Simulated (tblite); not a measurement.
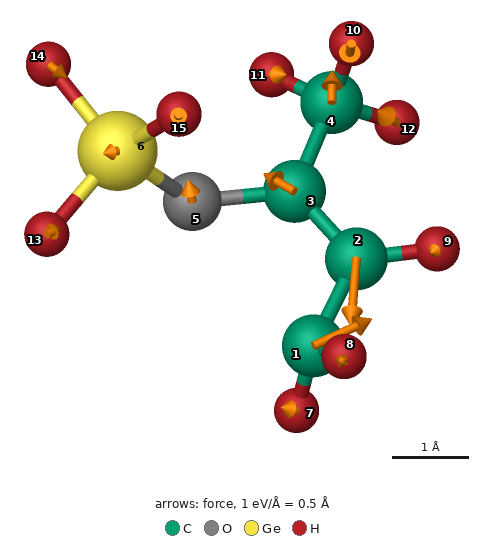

Starting geometry of C$_{4}$H$_{9}$GeO (multiplicity 2) with the computed forces as orange arrows. A ball-and-stick model, seen at a tilt.

These are results of tblite 0.8.0, GFN2-xTB geometry optimisation, gas phase, not measurements. 

### What follows when this structure is relaxed?

It isn't relaxed: the largest force vector, on C2, is 2.11 eV/Å. The final displacements have little in common with the starting forces (cosine between the two patterns 0.23). H7 moves most after the best rigid fit: 1.84 Å. Largest moves by element: H 1.84 Å, O 0.83 Å, C 0.30 Å, Ge 0.29 Å. Near-neighbour distances that change, for instance: C1–C2 1.487 → 1.366 Å, C2–C3 1.312 → 1.387 Å, Ge6–H14 1.555 → 1.494 Å, O5–Ge6 1.791 → 1.748 Å. Among the angles between lasting bonds that change: O5–Ge6–H14 111.5° → 98.3°, C3–O5–Ge6 126.9° → 139.2°, C1–C2–C3 118.5° → 127.6°. Among other motions, groups turn about C3–O5 by about 80°, O5–Ge6 by about 60°, C3–C4 by about 35°. Over 118 geometry steps the energy falls by 1.323 eV.

The GFN2-xTB geometry optimisation behind this (15 atoms in its input) needed 0.69 s of wall time on one thread of Arm Neoverse V1, with a peak memory of 0.18 GiB. The host was shared, so the time is rough.
